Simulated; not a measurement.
# EuRh: two electronic states of one cell

An SCF can end in more than one state. Here EuRh, a known structure type filled with other elements, at an estimated volume, is run from each state found earlier: which lies lowest, and what else changes?

Method: DFT, r2SCAN, plane waves, PAW.

### Step 1. The cell

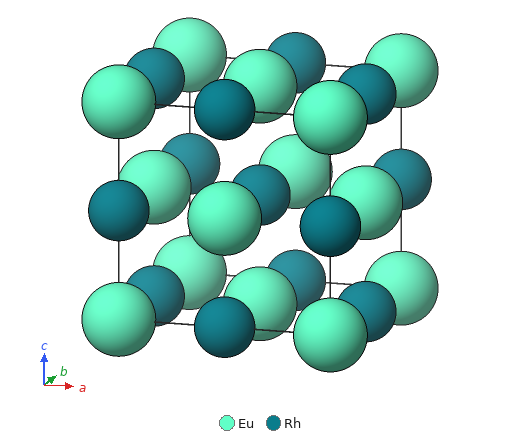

The structure slightly off an axis: europium green, rhodium blue. The cell drawn here is the conventional one.

Symmetry: Fm-3m, No. 225, cubic system. The conventional cell has a = 5.630 Å, b = 5.630 Å, c = 5.630 Å, α = 90.00°, β = 90.00°, γ = 90.00°. Eu (site symmetry m-3m) has 6 Rh at 2.82 Å as nearest neighbours. Rh (site symmetry m-3m) has 6 Eu at 2.82 Å as nearest neighbours.

In its conventional cell, by symmetry (the run takes the cell typed in the input):

```cif
data_structure
_symmetry_space_group_name_H-M 'Fm-3m'
_symmetry_Int_Tables_number 225
_cell_length_a 5.6303
_cell_length_b 5.6303
_cell_length_c 5.6303
_cell_angle_alpha 90.000
_cell_angle_beta 90.000
_cell_angle_gamma 90.000
_cell_volume 178.48
loop_
_atom_site_label
_atom_site_type_symbol
_atom_site_symmetry_multiplicity
_atom_site_Wyckoff_symbol
_atom_site_fract_x
_atom_site_fract_y
_atom_site_fract_z
_atom_site_occupancy
Eu1 Eu 4 a 0.00000 0.00000 0.00000 1
Rh1 Rh 4 b 0.50000 0.00000 0.00000 1
```

The states: A, no atom with a moment over 0.3 μB (no spin polarisation); B, Eu1 up (collinear spin). Each run reads its own saved solution as saved_state.

### Step 2. State A: the run

File input.yaml:

```yaml
crystal:
  lattice:
    - [0.0, 2.81515799, 2.81515799]
    - [2.81515799, 0.0, 2.81515799]
    - [2.81515799, 2.81515799, 0.0]
  atoms:
    - { symbol: Eu, position: [0.0, 0.0, 0.0] }
    - { symbol: Rh, position: [0.5, 0.5, 0.5] }
  symmetry: { detect: false, time_reversal: true }
kpoints:
  mp_grid: { grid: [7, 7, 7], shift: [0, 0, 0] }
magnetization:
  spin_polarized: false
scf:
  occupations: { method: gaussian, width: 0.2207 }
  lower_state_search: "off"
  max_iter: 200
hamiltonian:
  pseudopotentials: { kind: paw }
  xc: r2scan
basis:
  ecutwfc: 500
  fft_grid_basis: typed
output:
  forces: true
  stress: true
  eigenvalues: true
  bader: true
  populations: true
  elf: true
  write_potential: true
  volumetric_format: npy
  dos:
    e_range: [-12, 8]
    de: 0.05
    projected: { site_lists: { Eu: [Eu], Rh: [Rh] } }
checkpoint:
  read: saved_state
```

Standard output, shortened:

```text
Warning: RAYON_NUM_THREADS=1 ignored (pool sized by the plan → 1); use --threads N
Eu: projections on atomic orbitals take those of the free atom [Kr 4d10] 4f7 5s2 5p6 5d0 6s2, of charge +0.00 (hamiltonian.pseudopotentials.projection_atoms); the dataset's partial waves leave at most 1.0e-3 of an orbital's norm unspanned inside its sphere
band count auto-derived: 24, from the close of a first SCF at 21 (N_el = 34.0; filled up to band 17; 21 by the electrons, moments and atoms)
[...]
Pseudopotentials: kind: paw
Pseudopotential: Eu, paw, valence charge 17, recommended cutoff 500 eV (meta_gga), Eu.paw
Pseudopotential: Rh, paw, valence charge 17, recommended cutoff 500 eV (meta_gga), Rh.paw
Functional definition: r2SCAN
[...]
Crystal: 2 atoms, lattice volume = 44.621 Å³
Basis set: ecut = 500 eV, 1139 PW (Γ), exchange–correlation on 120×120×120 points (64 copies of the dense FFT grid, shifted against one another)
Bands: 21, of which v1, the nominal top of the filled ones, is band 17 counted from 1 (16 counted from 0)
Symmetry: 1 space group operations
k-points: 172 of 343 (time reversal used)
[...]
SCF iter   1: F=-15188.973152 eV  HF=-15188.667921 eV  |F-HF|=3.05e-1  |Δ(HF+E_count)|=         —  Δρ=1.99e-2  dr2=2.03e-2  dr2_τ=8.48e-3  ethr=5.96e-5  ⟨swp⟩=2.3  Hψ=20749  notcnv=0
[...]
SCF 1, on 21 bands, converged in 12 iterations: F = -15188.995753 eV; the run's SCF on all bands comes behind
[...]
Free energy (F): -15188.995753 eV
[...]
E sigma→0 (E₀):  -15188.983547 eV
Entropy (-TS):   -0.024413 eV (-12.207 meV/atom)
Fermi energy:    15.223868 eV
[...]
--- Forces (eV/Å), atoms counted from 1 ---
  atom   1  Eu    -0.00000000     0.00000003     0.00000004
  atom   2  Rh     0.00000008     0.00000003    -0.00000004
[...]
--- Band table (eV; the first three rows and the last of 172) ---
[... band rows left out ...]
[...]
Bands: 24, of which v1, the nominal top of the filled ones, is band 17 counted from 1 (16 counted from 0)
[...]
SCF iter   2: F=-15188.995753 eV  HF=-15188.995753 eV  |F-HF|=4.52e-8  |Δ(HF+E_count)|=   7.68e-8  Δρ=1.02e-5  dr2=4.60e-8  dr2_τ=1.49e-9  ethr=1.91e-10  ⟨swp⟩=12.9  Hψ=29152  notcnv=0
[...]
SCF converged after 14 iterations (12 of them on 21 bands)
Free energy (F): -15188.995753 eV
[...]
E sigma→0 (E₀):  -15188.983548 eV
Entropy (-TS):   -0.024410 eV (-12.205 meV/atom)
Fermi energy:    15.223918 eV
[...]
--- Forces (eV/Å), atoms counted from 1 ---
  atom   1  Eu    -0.00000005     0.00000001     0.00000007
  atom   2  Rh     0.00000004     0.00000001    -0.00000001
[...]
--- Stress (GPa, compression-positive) ---
       -0.810803       0.061687      -0.061714
        0.061545      -0.809132       0.061603
       -0.061646       0.061713      -0.810150
  P = ⅓ Tr σ = -0.8100 GPa (-8.100 kbar)
--- Band table (eV; the first three rows and the last of 172) ---
[...]
--- Löwdin populations: 2 sites ---
  site symbol       q [e]
     0     Eu     16.9849
     1     Rh     16.9724
  spilling = 0.001256 (of n_electrons = 34.000000)
--- Bader charges: 2 sites ---
  site symbol  charge [e]  shift [e]
     0     Eu      1.3060     0.0000
     1     Rh     -1.3060     0.0000
  estimated error of the sums over rays = 5.6e-4 e
```

Wall time 1.9 min (1 thread of an Arm CPU, shared host); peak memory 0.59 GiB.

### Step 3. State A: levels and charges

Counts of states in windows (eV from the Fermi level; tetrahedra), total and projected:

| from | to | total | Eu d | Eu f | Rh d |
| --- | --- | --- | --- | --- | --- |
| -5.0 | -4.0 | 0.07 | 0.00 | 0.00 | 0.00 |
| -4.0 | -3.0 | 0.93 | 0.23 | 0.01 | 0.45 |
| -3.0 | -2.0 | 5.70 | 0.88 | 0.41 | 4.01 |
| -2.0 | -1.0 | 8.38 | 0.52 | 4.39 | 3.17 |
| -1.0 | 0.0 | 2.91 | 0.39 | 1.53 | 0.79 |
| 0.0 | 1.0 | 8.01 | 0.34 | 7.22 | 0.30 |

The bands computed are complete only to about 2.1 eV above the Fermi level.

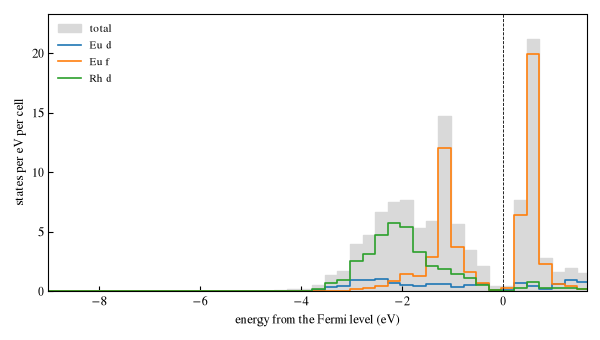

Total and projected density of states, in bins of 0.25 eV.

Gathered by element (positive charge: electrons given up): Löwdin charges also hold the electrons that the projection spills.

| element | atoms | Bader charge (e) | Bader volume (Å³) | Löwdin charge (e) |
| --- | --- | --- | --- | --- |
| Eu | 1 | +1.31 | 18.1 | +0.02 |
| Rh | 1 | -1.31 | 26.6 | +0.03 |

Löwdin charges rest on a small set of atomic orbitals that misses 0.1 % of the electrons, so they need not add up to the cell's charge and can differ from Bader's even in sign.

### Step 4. Run from state B

input.yaml, as its differences from that of step 2:

```diff
@@ -11,4 +11,15 @@
   mp_grid: { grid: [7, 7, 7], shift: [0, 0, 0] }
+  band_path:
+    path:
+      - [0.0, 0.0, 0.0]
+      - [0.5, 0.0, 0.5]
+      - [0.625, 0.25, 0.625]
+      - [0.375, 0.375, 0.75]
+      - [0.0, 0.0, 0.0]
+      - [0.5, 0.5, 0.5]
+      - [0.5, 0.25, 0.75]
+      - [0.5, 0.0, 0.5]
+    npoints: 8
 magnetization:
-  spin_polarized: false
+  spin_polarized: true
 scf:
```

Standard output, shortened:

```text
Warning: RAYON_NUM_THREADS=1 ignored (pool sized by the plan → 1); use --threads N
Eu: projections on atomic orbitals take those of the free atom [Kr 4d10] 4f7 5s2 5p6 5d0 6s2, of charge +0.00 (hamiltonian.pseudopotentials.projection_atoms); the dataset's partial waves leave at most 1.0e-3 of an orbital's norm unspanned inside its sphere
[...]
Pseudopotentials: kind: paw
Pseudopotential: Eu, paw, valence charge 17, recommended cutoff 500 eV (meta_gga), Eu.paw
Pseudopotential: Rh, paw, valence charge 17, recommended cutoff 500 eV (meta_gga), Rh.paw
Functional definition: r2SCAN
[...]
Crystal: 2 atoms, lattice volume = 44.621 Å³
Basis set: ecut = 500 eV, 1139 PW (Γ), exchange–correlation on 120×120×120 points (64 copies of the dense FFT grid, shifted against one another)
Bands: 24, of which v1, the nominal top of the filled ones, is band 17 counted from 1 (16 counted from 0)
Symmetry: 1 space group operations
[...]
Free energy (F): -15195.685377 eV
[...]
E sigma→0 (E₀):  -15195.645582 eV
Entropy (-TS):   -0.079588 eV (-39.794 meV/atom)
Fermi energy:    14.928029 eV
[...]
--- Forces (eV/Å), atoms counted from 1 ---
  atom   1  Eu     0.00000000     0.00000000    -0.00000001
  atom   2  Rh    -0.00000000    -0.00000000    -0.00000001
[...]
--- Stress (GPa, compression-positive) ---
        2.601428      -0.000321      -0.000273
       -0.000322       2.601648      -0.003094
       -0.000274      -0.003094       2.601613
  P = ⅓ Tr σ = 2.6016 GPa (26.016 kbar)
--- Band table (eV; the first three rows and the last of 344) ---
[... band rows left out ...]
[...]
--- Löwdin populations: 2 sites ---
  site symbol       q [e]    m [muB]
     0     Eu     16.9625     6.8503
     1     Rh     16.9968    -0.2729
  spilling = 0.001198 (of n_electrons = 34.000000)
--- Bader charges: 2 sites ---
  site symbol  charge [e]  shift [e]    m [muB]
     0     Eu      1.1730     0.0000     6.6834
     1     Rh     -1.1730     0.0000    -0.0900
  estimated error of the sums over rays = 5.5e-4 e
```

It took 3 min on 1 thread of an Arm CPU, shared host; peak memory 0.76 GiB.

### Step 5. State B: levels and charges

Counts of states in windows (eV from the Fermi level; tetrahedra), total and projected:

| from | to | total | up | down | Eu d | Eu f | Rh d |
| --- | --- | --- | --- | --- | --- | --- | --- |
| -5.0 | -4.0 | 0.03 | 0.03 | 0.00 | 0.00 | 0.00 | 0.00 |
| -4.0 | -3.0 | 0.45 | 0.30 | 0.15 | 0.10 | 0.00 | 0.18 |
| -3.0 | -2.0 | 3.65 | 1.98 | 1.67 | 0.72 | 0.10 | 2.43 |
| -2.0 | -1.0 | 6.48 | 3.12 | 3.37 | 0.49 | 0.68 | 5.04 |
| -1.0 | 0.0 | 7.47 | 6.91 | 0.55 | 0.47 | 5.88 | 0.84 |
| 0.0 | 1.0 | 0.97 | 0.71 | 0.26 | 0.25 | 0.32 | 0.24 |
| 1.0 | 2.0 | 1.15 | 0.69 | 0.46 | 0.65 | 0.05 | 0.14 |

The bands computed are complete only to about 2.2 eV above the Fermi level.

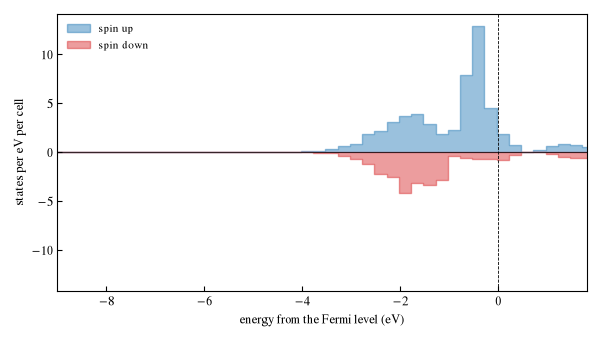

Density of states by spin, in bins of 0.25 eV.

By element, from the tables in the log (a charge is positive for electrons lost): Löwdin charges also hold the electrons that the projection spills.

| element | atoms | Bader charge (e) | Bader volume (Å³) | Löwdin charge (e) | Bader moment, size (μB) |
| --- | --- | --- | --- | --- | --- |
| Eu | 1 | +1.17 | 18.4 | +0.04 | 6.68 |
| Rh | 1 | -1.17 | 26.2 | 0.00 | 0.09 |

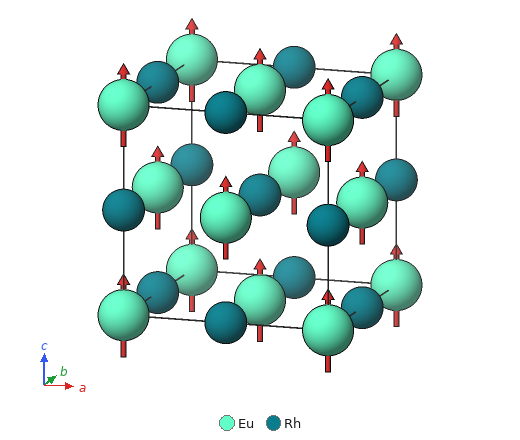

Site moments over 0.3 μB, as arrows (short ones can be hidden in their spheres; values hang on how the density is shared out, so they can differ from the log's spheres): up red, down blue; without spin-orbit coupling their axis is free, so they are drawn up the page.

### Step 6. The states side by side

| state | free energy (meV/atom) | largest site moment (μB) | size of the net moment (μB/cell) | gap (eV) | pressure (GPa) | largest force (eV/Å) | SCF cycles |
| --- | --- | --- | --- | --- | --- | --- | --- |
| A | 3344.8 | – | – | metal | -0.8 | 0.00 | 14 |
| B | 0.0 | 6.54 | 6.59 | metal | 2.6 | 0.00 | 13 |

State B lies lowest, 3344.8 meV per atom under state A. At the same volume their pressures differ by 3.4 GPa. Not all runs allow spin: where it is off, the gap in energy is mostly the cost of forbidding moments, not two ends of one search.

Caveats: an open f shell without a U or exact exchange, whose levels then sit too near the Fermi level; open f shell without moments; wide smearing.
